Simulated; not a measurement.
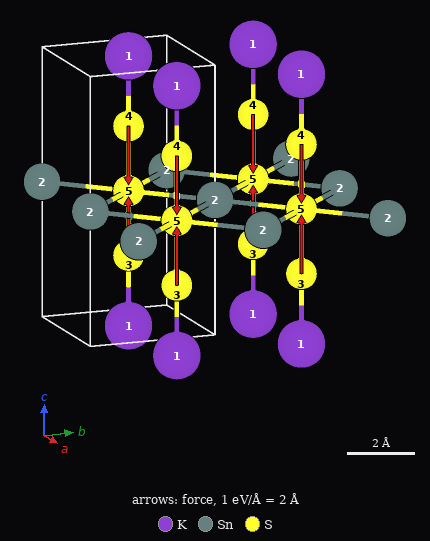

Starting geometry of solid KSnS₃ (a generated structure, set up in P4/mmm) (coarse preliminary run) with the computed forces as red arrows. The picture is a ball-and-stick view of the cell of the calculation, repeated 2 × 2 × 1 with one cell outlined, seen slightly off an axis.

These are results of DFT PBE, scalar-relativistic, plane waves, PAW, not measurements. Set-up: plane-wave cutoff 420 eV; k-point mesh 4 × 4 × 2; occupations gaussian; smearing width 0.1 eV; no spin polarisation; cell and atoms relaxed; force threshold 0.04 eV/Å; at most 70 steps.

**What follows when this structure is relaxed?**

It isn't relaxed: the largest force vector, on S atoms, is 0.93 eV/Å. The atoms end up moving mostly along the starting forces (cosine between the two patterns 1.00). After 7 accepted moves (9 points after the start) the energy has fallen by 666 meV per atom. The largest force component goes from 0.93 to 0.0028 eV/Å. Pressure: 14.31 GPa at the start and 0.02 GPa at the end. At 2 points the geometry stayed and the basis and grid were re-selected for the new cell (energy shift of 4.4 meV per atom at most each time). The largest moves relative to the cell, 0.19 Å, are those of S3 and S4. S4 goes along −c. Sn and K stay in place. The drawn cell changes as follows: a = b 4.043 → 4.018 Å (−0.6 %), c 8.406 → 10.299 Å (+22.5 %); the volume changes by +21.0 %. Some distances before and after: K1–S3 2.188 → 2.867 Å, S3–S5 2.016 → 2.283 Å, Sn2–S5 2.859 → 2.841 Å. The space group stays P4/mmm (No. 123).

Limits of the set-up: the k-point mesh may be coarse for a cell with partly filled bands.

The PBE cell relaxation behind this (5 atoms in its input) took 42 s on one thread of Intel Xeon Platinum 8259CL (Skylake/Cascade Lake), with a peak memory of 0.48 GiB. Command: `dft run input.yaml --threads 1 --pin off --max-ram 2048MiB --backend cpu --events-out ev --progress --plain --runs-dir out`. The host was shared, so the time is rough. The program was a development build.
